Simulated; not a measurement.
# I on the Nb(100) surface

I atoms on one face of a Nb(100) slab of five planes, one for every nine atoms of the outermost plane. The atoms were relaxed with RPBE. Deeper planes are drawn paler.

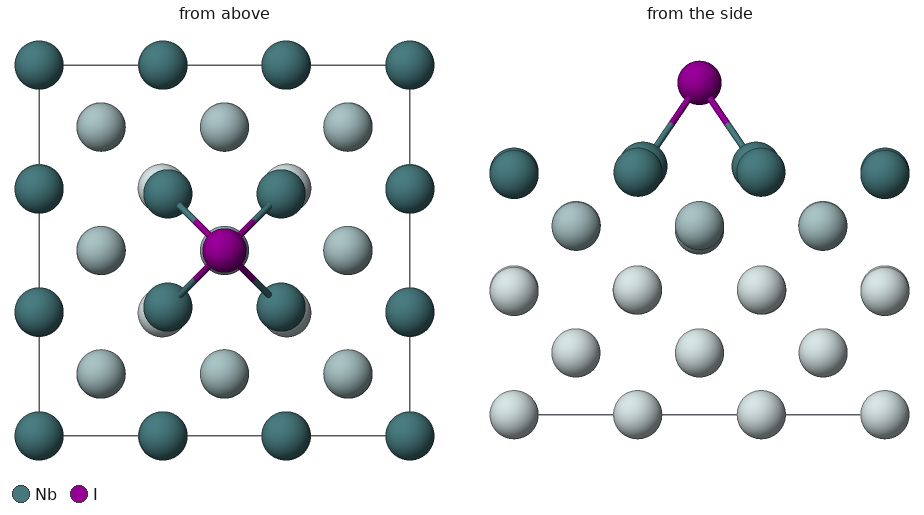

Each I sits in a hollow between four atoms, 2.32 Å above the outermost plane of Nb, with I–Nb distances of 3.09 Å. Whether another site would be lower in energy isn't told by this run.

Measured cost: 26 min on 4 threads of Arm Neoverse V1, shared host (relaxation of atoms, RPBE, Nb45I, 46 atoms, k-mesh 3×3×1, cutoff 420 eV).
